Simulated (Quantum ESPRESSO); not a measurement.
# Band gap under strain: honeycomb AlP monolayer

Runs of a honeycomb AlP monolayer, by PBE in Quantum ESPRESSO; each point is a run of its own.

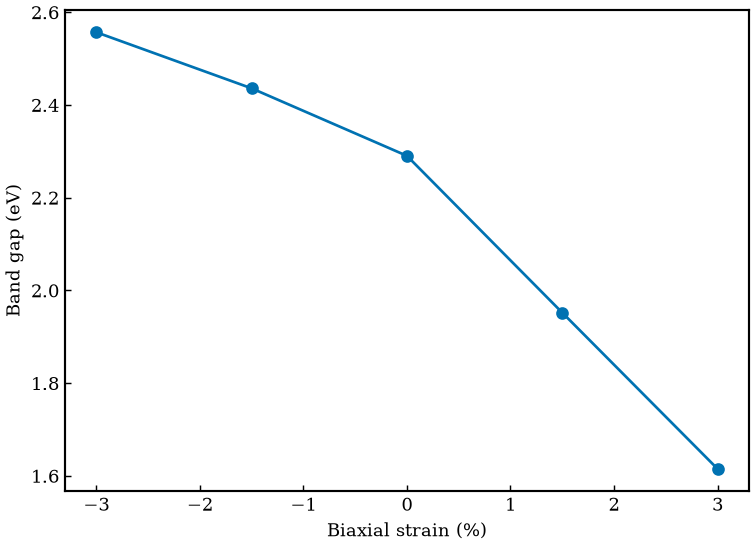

The gap is 2.29 eV in the starting cell, from which the strain counts, 2.56 eV at −3 % and 1.62 eV at +3 %. The gaps are taken between the mesh's k-points, so a finer mesh can make them a little smaller.

Unless a measurement is named, the values are calculated.

The run (Quantum ESPRESSO, whole script of 5 runs, PBE, AlP, k-mesh 12×12×1, cutoff 40 Ry) took 1.8 min on 2 MPI ranks of Arm Neoverse V1, shared host.

[This study's Quantum ESPRESSO runs used version 7.5.]
